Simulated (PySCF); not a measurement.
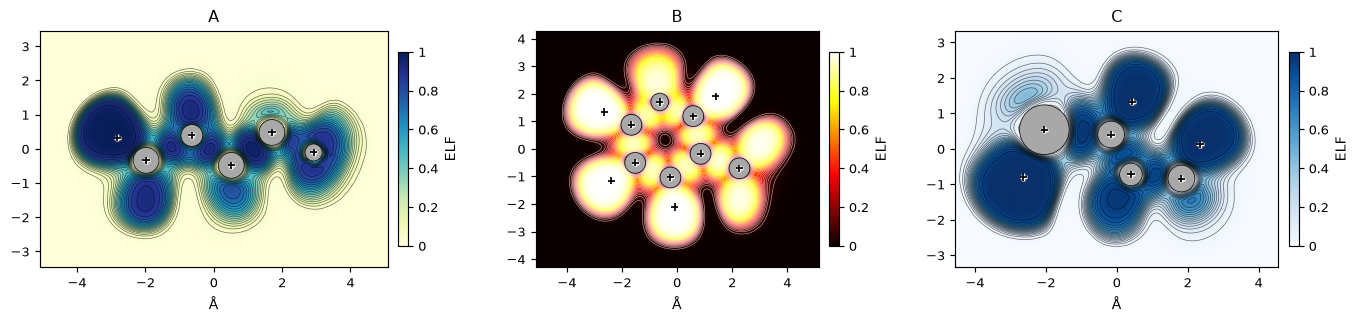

The electron localisation function of 3 systems, each on a plane through atoms (crosses mark nuclei in the plane; grey discs cover the cores).

Method: PySCF 2.14.0, PBE0/pcSseg-1, SCF density, gas phase, non-relativistic.

System 1: C$_{2}$H$_{7}$NSi (SMILES C/N=C/[SiH3]), the plane of atoms N2, C3 and H8. Geometry: GFN2-xTB.

```
atom    x (Å)    y (Å)    z (Å)
   C  -2.0333  -0.0827   0.0896
   N  -0.6704   0.0680   0.4881
   C   0.2646  -0.0577  -0.3429
  Si   2.0612   0.1454   0.1982
   H  -2.5616   0.8414   0.3298
   H  -2.4764  -0.8804   0.6879
   H  -2.1584  -0.3115  -0.9795
   H   0.0500  -0.2885  -1.4032
   H   2.1190   0.4365   1.6244
   H   2.7656  -1.1001  -0.1237
   H   2.6450   1.2323  -0.5949
```

System 2: C$_{3}$H$_{7}$F$_{3}$N (charge +1), the plane of atoms C3, C4 and F5. Geometry: GFN2-xTB, MD frame at 250 fs, 400 K.

```xyz
14

C     1.9381   -0.2855   -0.3245
N     0.5183   -0.6971    0.1267
C    -0.5162    0.1369   -0.5024
C    -1.8145   -0.6063   -0.1930
F    -2.9512    0.0695   -0.4767
F    -1.7921   -1.6850   -0.8629
F    -1.8030   -0.7325    1.1934
H     2.6850   -0.9192    0.1469
H     2.0941    0.8052   -0.1512
H     2.0908   -0.3870   -1.4615
H     0.2908   -0.7999    1.1353
H     0.4735   -1.6533   -0.2156
H    -0.4615    1.1299   -0.1495
H    -0.3007    0.1385   -1.5455
```

System 3: C$_{6}$H$_{8}$N$_{2}$, the plane of atoms C5, C6 and N7. Geometry: GFN2-xTB, NEB image 0 of 0 to 8.

```yaml
atoms:
  - { symbol: N, position_ang: [-2.5524, 0.0982, -0.3072] }
  - { symbol: C, position_ang: [-1.5552, 0.7552, 0.5293] }
  - { symbol: C, position_ang: [-0.1605, 0.2230, 0.3148] }
  - { symbol: C, position_ang: [0.6626, 0.7295, -0.6855] }
  - { symbol: C, position_ang: [1.9099, 0.1636, -0.8884] }
  - { symbol: C, position_ang: [2.2879, -0.8996, -0.0818] }
  - { symbol: N, position_ang: [1.5143, -1.3972, 0.8673] }
  - { symbol: C, position_ang: [0.3275, -0.8499, 1.0554] }
  - { symbol: H, position_ang: [-2.5751, -0.8965, -0.1065] }
  - { symbol: H, position_ang: [-2.3132, 0.2084, -1.2877] }
  - { symbol: H, position_ang: [-1.5871, 1.8243, 0.3003] }
  - { symbol: H, position_ang: [-1.8537, 0.6132, 1.5714] }
  - { symbol: H, position_ang: [0.3290, 1.5617, -1.2911] }
  - { symbol: H, position_ang: [2.5737, 0.5394, -1.6521] }
  - { symbol: H, position_ang: [3.2526, -1.3762, -0.1968] }
  - { symbol: H, position_ang: [-0.2680, -1.2881, 1.8473] }
```

Question: Which map belongs to which system?

Answer: Panel A is system 2, C$_{3}$H$_{7}$F$_{3}$N: the plane holds C, N, F and H. C–N (1.47 Å): the ELF peaks at about 0.95 between the atoms; a shared electron pair. Panel B is system 3, C$_{6}$H$_{8}$N$_{2}$: the plane holds C, N and H. C–N (1.32 Å): the ELF peaks at about 0.90 between the atoms; a covalent bond. Panel C is system 1, C$_{2}$H$_{7}$NSi: the plane holds C, N, Si and H. C–N (1.26 Å): the ELF peaks at about 0.90 between the atoms (a multiple bond).

Time and hardware: 3 timed runs behind this (PBE0/pcSseg-1 NMR shielding; inputs of 11 to 16 atoms) took 9.8 to 30 s of wall time each, on one thread of Intel Xeon Platinum 8175M or Intel Xeon Platinum 8488C. The hosts were shared with other jobs.
